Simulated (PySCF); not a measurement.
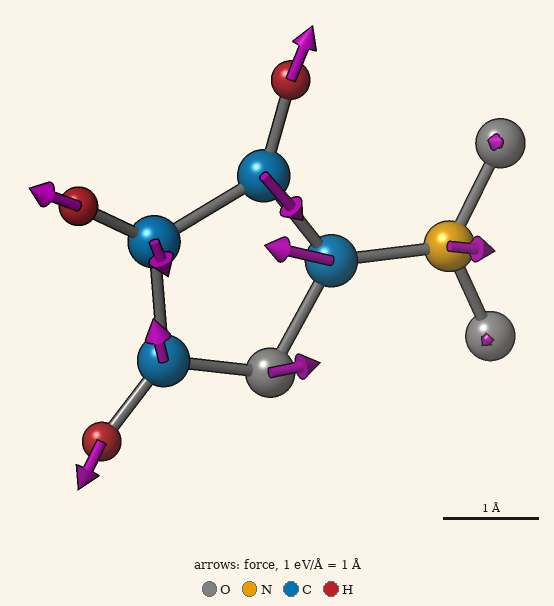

Starting geometry of C4H3NO3 with the computed forces as purple arrows. Style: ball-and-stick. Shown at a tilt.

The start comes from GFN2-xTB.

These are results of PySCF, PBE0-D3(BJ)/def2-SVP geometry optimisation, gas phase, not measurements. 

Question: What follows when this structure is relaxed?

Answer: It isn't relaxed: the largest force vector, on a C atom, is 0.87 eV/Å. The final displacements follow the starting forces only in part (cosine between the two patterns 0.53). An H atom moves most after the best rigid fit: 0.034 Å. Largest moves by element: H 0.034 Å, O 0.017 Å, C 0.014 Å, N 0.008 Å. Some distances before and after: C–H 1.070 → 1.086 Å, C–C 1.407 → 1.423 Å, C–N 1.416 → 1.431 Å, C–O 1.330 → 1.343 Å. The energy falls by 0.78 kcal/mol in 7 geometry steps. The run took about 50 core-seconds on a shared host.
